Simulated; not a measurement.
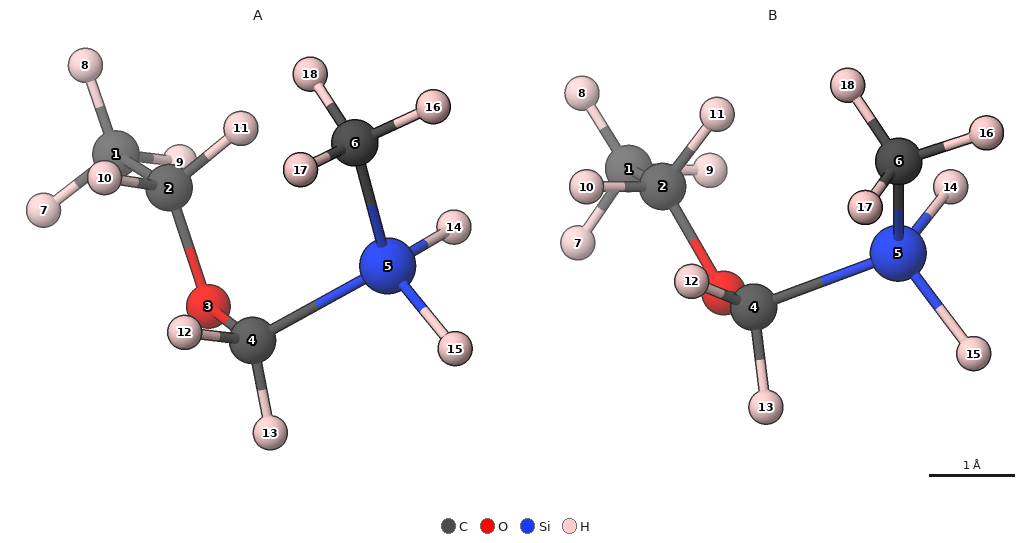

Two geometries of C$_{4}$H$_{12}$OSi, drawn at one scale. One is the start of a relaxation, the other its converged end. Style: ball-and-stick. Shown from a free direction.

Method: RKS revPBE-D4/STO-3G. Settings: no spin polarisation; force threshold 0.015 eV/Å; at most 40 steps.

**Which geometry has the lower energy?**

Structure A is the relaxed one. The run was meant to prepare an end point of a later path (torsion) calculation, from a guessed geometry; whether the relaxed structure still is that end point isn't judged here. The atom that moves furthest after the best rigid fit is H17 (0.83 Å). By element the largest moves are H 0.83 Å, C 0.55 Å, O 0.18 Å, Si 0.16 Å. Near-neighbour distances that change, for instance: C4–H12 1.043 → 1.122 Å, C4–H13 1.192 → 1.115 Å, C1–H8 1.052 → 1.108 Å, Si5–H14 1.510 → 1.458 Å. Among the angles between lasting bonds that change: Si5–C4–H13 102.0° → 108.7°, H8–C1–H9 114.2° → 108.7°, C2–C1–H9 105.6° → 110.3°. Among other motions, groups turn about C4–Si5 by about 30°, O3–C4 by about 20°. After 16 geometry steps the energy has fallen by 0.643 eV. Largest force component: 5 eV/Å at the start, 0.0044 eV/Å at the end. Cost: 74 s on 1 thread of Arm Neoverse V1, with other jobs on the host, peak memory 0.14 GiB.

Limits of the set-up: STO-3G is a minimal basis, so the numbers are rough.
